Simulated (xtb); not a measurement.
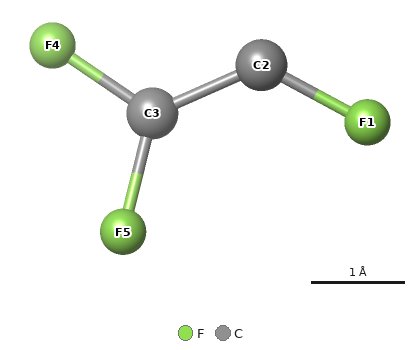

Fig. 1: The input geometry (ball-and-stick view, seen on its broad side; atoms are numbered from 1 in the order of the input). Bond lengths as drawn: C–C 1.31 Å and C–F 1.31 to 1.33 Å.

## C2F3: molecular dynamics

- system: C2F3, multiplicity 2
- method: GFN1-xTB (xtb 6.7.1 later snapshot)

The geometry was optimised with GFN1-xTB.

## Input (mol.xyz)
```
5
start
F      0.77237000    -0.54953400     1.66650500
C      0.16952100    -0.76519500     0.52692000
C     -0.23101300     0.12952500    -0.34482700
F     -0.93706100    -0.19126900    -1.40829400
F      0.22618200     1.37647300    -0.44031400
```

## File xtb.inp
```
$chrg 0
$spin 1
$md
   temp=500
   time=0.2
   step=1
   dump=20
   hmass=1
   shake=0
   nvt=false
$end
```

Machine: 1 thread of Arm Neoverse N1, 24 GiB of memory available, shared host.

Launched with:
```bash
xtb mol.xyz -I xtb.inp --gfn 1 --md > run.log 2> xtb.err
```

## The program's output
```
* xtb version 6.7.1
   ID    Z sym.   atoms
    1    9 F      1, 4, 5
    2    6 C      2, 3

           -------------------------------------------------
          |                Calculation Setup                |
           -------------------------------------------------

          program call               : xtb mol.xyz -I xtb.inp --gfn 1 --md
          coordinate file            : mol.xyz
          omp threads                :                     1

           -------------------------------------------------
          |                 G F N 1 - x T B                 |
           -------------------------------------------------

      * Hamiltonian:
        H0-scaling (s, p, d)           1.850000    2.250000    2.000000
        zeta-weighting                 0.000000
      * Dispersion:
        s8                             2.400000
        a1                             0.630000
        a2                             5.000000
        s9                             0.000000
      * Repulsion:
        kExp                           1.500000
        rExp                           1.000000
      * Coulomb:
        alpha                          2.000000
        third order                    atomic
        anisotropic                    false
      * Halogen bond correction:
        rad-scale                      1.300000
        damping                        0.440000

          ...................................................
          :                      SETUP                      :
          :.................................................:
          :  # basis functions                  20          :
          :  # atomic orbitals                  20          :
          :  # shells                           10          :
          :  # electrons                        29          :
          :  # halogen bonds                     0          :
          :  max. iterations                   250          :
          :  Hamiltonian                  GFN1-xTB          :
          :  restarted?                      false          :
          :  GBSA solvation                  false          :
          :  PC potential                    false          :
          :  electronic temp.          300.0000000     K    :
          :  accuracy                    1.0000000          :
          :  -> integral cutoff          0.2500000E+02      :
          :  -> integral neglect         0.1000000E-07      :
          :  -> SCF convergence          0.1000000E-05 Eh   :
          :  -> wf. convergence          0.2000000E-04 e    :
          :  Broyden damping             0.4000000          :
          :  net charge                          0          :
          :  unpaired electrons                  1          :
          ...................................................

 iter      E             dE          RMSdq      gap      omega  full diag
   1    -19.5587084 -0.195587E+02  0.774E+00    4.92       0.0  T
   2    -19.5875442 -0.288358E-01  0.475E+00    4.41       1.0  T
   3    -19.5778349  0.970926E-02  0.199E+00    4.92       1.0  T
   4    -19.5909526 -0.131177E-01  0.401E-01    4.52       1.0  T
   5    -19.5918016 -0.848981E-03  0.273E-02    4.58       1.6  T
   6    -19.5918060 -0.436149E-05  0.414E-03    4.59      10.8  T
   7    -19.5918060 -0.222599E-07  0.496E-04    4.58      90.1  T
   8    -19.5918060 -0.103869E-08  0.127E-04    4.58     351.9  T
   9    -19.5918060 -0.907754E-10  0.330E-06    4.58   13538.0  T

   *** convergence criteria satisfied after 9 iterations ***

         #    Occupation            Energy/Eh            Energy/eV
      -------------------------------------------------------------
         1        2.0000           -0.9202936             -25.0425
       ...           ...                  ...                  ...
         9        2.0000           -0.6207686             -16.8920
        10        2.0000           -0.6152093             -16.7407
        11        2.0000           -0.5907309             -16.0746
        12        2.0000           -0.5788877             -15.7523
        13        2.0000           -0.5775219             -15.7152
        14        2.0000           -0.4662204             -12.6865
        15        1.0000           -0.4366062             -11.8807 (HOMO)
        16                         -0.2681160              -7.2958 (LUMO)
        17                         -0.0745256              -2.0279
        18                         -0.0125699              -0.3420
        19                          0.1861436               5.0652
        20                          0.5854620              15.9312
      -------------------------------------------------------------
                  HL-Gap            0.1684902 Eh            4.5849 eV
             Fermi-level           -0.4018872 Eh          -10.9359 eV

 SCC (total)                   0 d,  0 h,  0 min,  0.004 sec
 SCC setup                      ...        0 min,  0.000 sec (  2.176%)
 Dispersion                     ...        0 min,  0.000 sec (  0.930%)
 classical contributions        ...        0 min,  0.000 sec (  0.160%)
 integral evaluation            ...        0 min,  0.001 sec ( 21.964%)
 iterations                     ...        0 min,  0.001 sec ( 35.783%)
 molecular gradient             ...        0 min,  0.001 sec ( 34.931%)
 printout                       ...        0 min,  0.000 sec (  3.724%)

         :::::::::::::::::::::::::::::::::::::::::::::::::::::
         ::                     SUMMARY                     ::
         :::::::::::::::::::::::::::::::::::::::::::::::::::::
         :: total energy             -19.507345536726 Eh    ::
         :: gradient norm              0.000080544934 Eh/a0 ::
         :: HOMO-LUMO gap              4.584851699966 eV    ::
         ::.................................................::
         :: SCC energy               -19.591805988557 Eh    ::
         :: -> electrostatic           0.040165562970 Eh    ::
         :: repulsion energy           0.085333798992 Eh    ::
         :: dispersion energy         -0.000873347160 Eh    ::
         :: halogen bond corr.         0.000000000000 Eh    ::
         :: add. restraining           0.000000000000 Eh    ::
         :: total charge              -0.000000000000 e     ::
         :::::::::::::::::::::::::::::::::::::::::::::::::::::

           -------------------------------------------------
          |                Property Printout                |
           -------------------------------------------------

    * Orbital Energies and Occupations

         #    Occupation            Energy/Eh            Energy/eV
      -------------------------------------------------------------
         1        2.0000           -0.9202936             -25.0425
       ...           ...                  ...                  ...
         3        2.0000           -0.9095744             -24.7508
         4        2.0000           -0.7258786             -19.7522
         5        2.0000           -0.6772612             -18.4292
         6        2.0000           -0.6520187             -17.7423
         7        2.0000           -0.6482538             -17.6399
         8        2.0000           -0.6469638             -17.6048
         9        2.0000           -0.6207686             -16.8920
        10        2.0000           -0.6152093             -16.7407
        11        2.0000           -0.5907309             -16.0746
        12        2.0000           -0.5788877             -15.7523
        13        2.0000           -0.5775219             -15.7152
        14        2.0000           -0.4662204             -12.6865
        15        1.0000           -0.4366062             -11.8807 (HOMO)
        16                         -0.2681160              -7.2958 (LUMO)
        17                         -0.0745256              -2.0279
        18                         -0.0125699              -0.3420
        19                          0.1861436               5.0652
        20                          0.5854620              15.9312
      -------------------------------------------------------------
                  HL-Gap            0.1684902 Eh            4.5849 eV
             Fermi-level           -0.4018872 Eh          -10.9359 eV

  Mulliken/CM5 charges         n(s)   n(p)   n(d)
     1     -0.15379 -0.17569   1.822  5.332  0.000
     2      0.14379  0.16741   1.136  2.720  0.000
     3      0.43482  0.47542   0.988  2.577  0.000
     4     -0.21543 -0.23706   1.814  5.401  0.000
     5     -0.20938 -0.23008   1.824  5.385  0.000

Wiberg/Mayer (AO) data.
largest (>0.10) Wiberg bond orders for each atom

 ---------------------------------------------------------------------------
     #   Z sym  total        # sym  WBO       # sym  WBO       # sym  WBO
 ---------------------------------------------------------------------------
     1   9      1.250 --     2      1.140
     2   6      3.149 --     3      1.794     1      1.140     5      0.126
     3   6      3.783 --     2      1.794     4      0.970     5      0.942
     4   9      1.123 --     3      0.970
     5   9      1.132 --     3      0.942     2      0.126
 ---------------------------------------------------------------------------

Topologies differ in total number of bonds
Writing topology from bond orders to xtbtopo.mol

 dipole moment from electron density (au)
     X       Y       Z
  -0.0620  -0.2153   0.1781  total (Debye):    0.728

           -------------------------------------------------
          | TOTAL ENERGY              -19.507345536726 Eh   |
          | GRADIENT NORM               0.000080544934 Eh/α |
          | HOMO-LUMO GAP               4.584851699966 eV   |
           -------------------------------------------------
           -------------------------------------------------
          |               Molecular Dynamics                |
           -------------------------------------------------
 trajectories on xtb.trj or xtb.trj.<n>

 MD time /ps        :    0.20
 dt /fs             :    1.00
 SCC accuracy       :    2.00
 temperature /K     :  500.00
 max steps          :   200
 block length (av.) :  5000
 dumpstep(trj) /fs  :   20.00    20
 dumpstep(coords)/fs: 1000.00  1000
 H atoms mass (amu) :     1
 # deg. of freedom  :    15
 SHAKE off
         time (ps)    <Epot>      Ekin   <T>   T     Etot       error
      0    0.00      0.00000   0.0238    0.    0.   -19.48359   -0.0000
 average properties
 Epot               :  -19.403182551233996
 Epot (accurate SCC):  -19.500012892010030
 Ekin               :   8.3269430927303077E-003
 Etot               :  -19.394855608141267
 T                  :   350.59241867431683
 normal exit of md()

------------------------------------------------------------------------
------------------------------------------------------------------------
 total:
 *  cpu-time:     0 d,  0 h,  0 min,  0.536 sec
 * ratio c/w:     0.995 speedup
 SCF:
 *  cpu-time:     0 d,  0 h,  0 min,  0.004 sec
 * ratio c/w:     0.999 speedup
 MD:
 *  cpu-time:     0 d,  0 h,  0 min,  0.526 sec
 * ratio c/w:     0.994 speedup
```

## Standard error
```
normal termination of xtb
```

## Trajectory as extended XYZ (Å, eV, eV/Å), 10 frames, from step=0 to step=9
```
5
Properties=species:S:1:pos:R:3 step=0 time_fs=0.0 energy=-530.82191
F     0.7724   -0.5495    1.6665
C     0.1695   -0.7652    0.5269
C    -0.2310    0.1295   -0.3448
F    -0.9371   -0.1913   -1.4083
F     0.2262    1.3765   -0.4403
5
Properties=species:S:1:pos:R:3 step=1 time_fs=20.0 energy=-530.50451
F     0.6522   -0.5443    1.6225
C     0.3153   -0.8189    0.3964
C    -0.2655    0.1936   -0.2682
F    -0.9298   -0.2313   -1.2872
F     0.2489    1.4113   -0.4900
5
Properties=species:S:1:pos:R:3 step=2 time_fs=40.0 energy=-530.65226
F     0.6877   -0.6089    1.7428
C     0.3480   -0.7292    0.4668
C    -0.1674    0.1440   -0.3920
F    -1.0192   -0.1997   -1.3611
F     0.2201    1.4191   -0.5026
5
Properties=species:S:1:pos:R:3 step=3 time_fs=60.0 energy=-530.70187
F     0.7833   -0.6486    1.7460
C     0.1790   -0.6826    0.5839
C    -0.1522    0.1255   -0.3858
F    -0.9666   -0.1579   -1.4066
F     0.1691    1.3991   -0.5383
5
Properties=species:S:1:pos:R:3 step=4 time_fs=80.0 energy=-530.67905
F     0.8573   -0.6407    1.5989
C    -0.0919   -0.6808    0.6994
C    -0.2070    0.1562   -0.3261
F    -0.8591   -0.2317   -1.3941
F     0.1936    1.4444   -0.5143
5
Properties=species:S:1:pos:R:3 step=5 time_fs=100.0 energy=-530.52924
F     0.8686   -0.6185    1.4957
C    -0.1966   -0.5501    0.7465
C    -0.1512    0.1447   -0.3831
F    -0.8463   -0.2923   -1.3950
F     0.2004    1.4075   -0.4041
5
Properties=species:S:1:pos:R:3 step=6 time_fs=120.0 energy=-530.69637
F     0.8768   -0.5657    1.5849
C    -0.1336   -0.6413    0.7317
C    -0.1169    0.0770   -0.4164
F    -0.9139   -0.2182   -1.4506
F     0.1982    1.3812   -0.4071
5
Properties=species:S:1:pos:R:3 step=7 time_fs=140.0 energy=-530.70816
F     0.7944   -0.5053    1.6748
C     0.1100   -0.7688    0.5859
C    -0.1991    0.0553   -0.3664
F    -0.9466   -0.1148   -1.4157
F     0.2112    1.3115   -0.4714
5
Properties=species:S:1:pos:R:3 step=8 time_fs=160.0 energy=-530.54579
F     0.6712   -0.4736    1.6834
C     0.3545   -0.8274    0.4314
C    -0.2883    0.1320   -0.3050
F    -1.0221   -0.1800   -1.3856
F     0.3118    1.3337   -0.4514
5
Properties=species:S:1:pos:R:3 step=9 time_fs=180.0 energy=-530.56323
F     0.6455   -0.4975    1.6382
C     0.2748   -0.7674    0.4164
C    -0.1825    0.1529   -0.3808
F    -1.0065   -0.2252   -1.2990
F     0.3054    1.3517   -0.4354
```

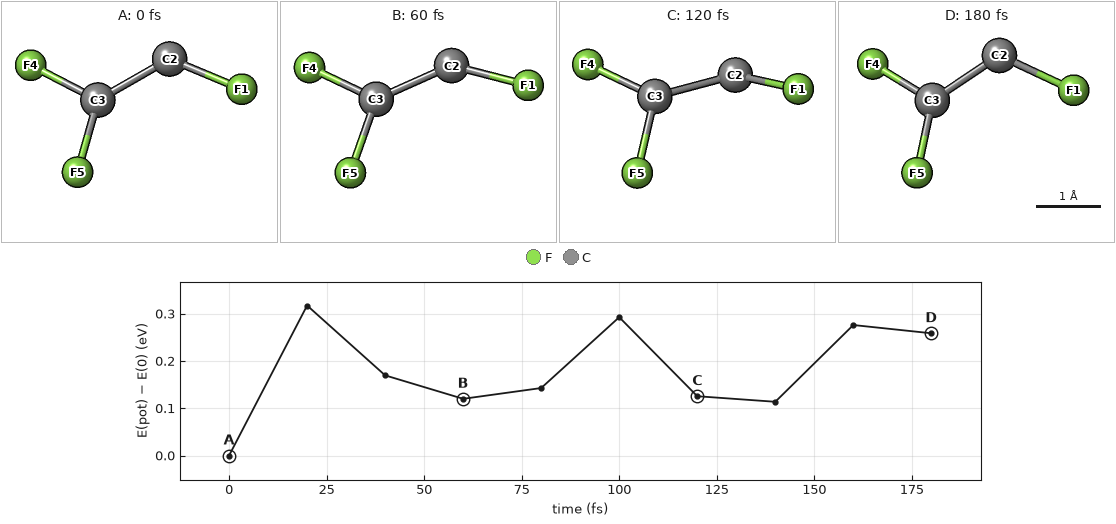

Fig. 2: Frames of the molecular dynamics (ball-and-stick, seen at a tilt) above the curves, on which the letters mark them. The trajectory kept here has 10 frames over 180 fs. The potential energy ends 0.259 eV above its first value. After an unweighted best fit of the last frame on the first, the root-mean-square displacement is 0.12 Å.

## Results in brief

```tsv
quantity	value
outcome	finished
trajectory	10 frames kept, 180 fs
electrons treated	29
potential energy (first step)	−19.507346 hartree
dispersion energy (first step)	−0.000873 hartree
basis functions (first step)	20
wall time	0.55 s
peak memory	0.073 GiB
```

## Notes

Settings chosen away from the usual ones: method = gfn1-xtb; task = md; geo = {"prev": "A"}; x = {"md_temperature": 500, "md_time": 0.2, "time_step": 1, "md_dump": 20, "hydrogen_mass": 1, "shake": 0, "nvt": "false"}. The record of the run, not the program, notes: no spin polarisation: high-spin states lie too high. So short a trajectory is not equilibrated.
